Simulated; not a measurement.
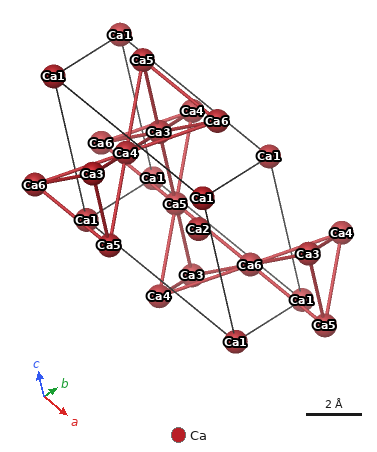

Starting structure of crystalline Ca (a generated structure, set up in I4_1/amd). The picture is a ball-and-stick view of the cell of the calculation, seen slightly off an axis.

Method: DFT PBE, scalar-relativistic, plane waves, PAW.

Input file:
```yaml
crystal:
  lattice:
    - [-3.6104117269, 3.6104117269, 5.077924582]
    - [3.6104117269, -3.6104117269, 5.077924582]
    - [3.6104117269, 3.6104117269, -5.077924582]
  atoms:
    - { symbol: Ca, position: [0.0, 0.0, 0.0] }
    - { symbol: Ca, position: [0.75, 0.25, 0.5] }
    - { symbol: Ca, position: [0.375, 0.625, 0.75] }
    - { symbol: Ca, position: [0.375, 0.125, 0.75] }
    - { symbol: Ca, position: [0.375, 0.625, 0.25] }
    - { symbol: Ca, position: [0.875, 0.625, 0.25] }
basis:
  ecutwfc: 420
kpoints:
  mp_grid: { grid: [8, 8, 8] }
hamiltonian:
  xc: pbe
scf:
  occupations: { method: fermi_dirac, width: 0.15 }
output:
  forces: true
  stress: true
  eigenvalues: true
relax:
  adjacent_minimum: "off"
  f_tol: 0.001
  max_steps: 60
  cell: { stress_tol: 0.01 }
```

Command:
```bash
dft run input.yaml --threads 1 --pin off --max-ram 2560MiB --backend cpu --events-out ev --progress --plain --runs-dir out
```

**Where does the relaxation end?**

After 2 accepted moves (3 points after the start) the energy has fallen by 0.1 meV per atom. All forces vanish by symmetry, so only the cell relaxes. The pressure goes from 0.04 to 0.00 GPa. The SCF was repeated once at an unchanged geometry on a basis and grid sized afresh for the cell, which shifted the energy by less than 0.05 meV per atom at most. The atoms keep their places relative to the cell (all moves are under 0.005 Å). The volume changes by +0.2 %, with a = b = c 7.201 → 7.213 Å (+0.2 %), α 119.8° → 120.0°, β 119.8° → 120.0°, γ 90.3° → 90.0°. Among the contacts that change: Ca3–Ca4 3.601 → 3.607 Å. The space group (tolerance 0.01 Å) goes from I4_1/amd (No. 141) to Fd-3m (No. 227). The run took 2.6 min on 1 thread of Arm Neoverse V1 (shared host), peak memory 0.76 GiB.

Step by step:

| step | E − E(0), meV/atom | pressure, GPa | volume, Å³/atom | note |
| --- | --- | --- | --- | --- |
| 0 | 0.00 | 0.04 | 44.127 |  |
| 1 | -0.03 | 0.02 | 44.179 |  |
| 2 | -0.05 | 0.00 | 44.236 |  |
| 3 | -0.06 | 0.00 | 44.236 | same geometry, new basis |

Final geometry:

```
Ca
1.0
    -3.60679    3.60679    5.10060
     3.60679   -3.60679    5.10060
     3.60679    3.60679   -5.10060
Ca
6
Cartesian
  0.0000 0.0000 10.2012
  0.0000 3.6068 2.5503
  3.6068 1.8034 1.2752
  1.8034 3.6068 -1.2752
  1.8034 0.0000 3.8255
  0.0000 1.8034 6.3758
```
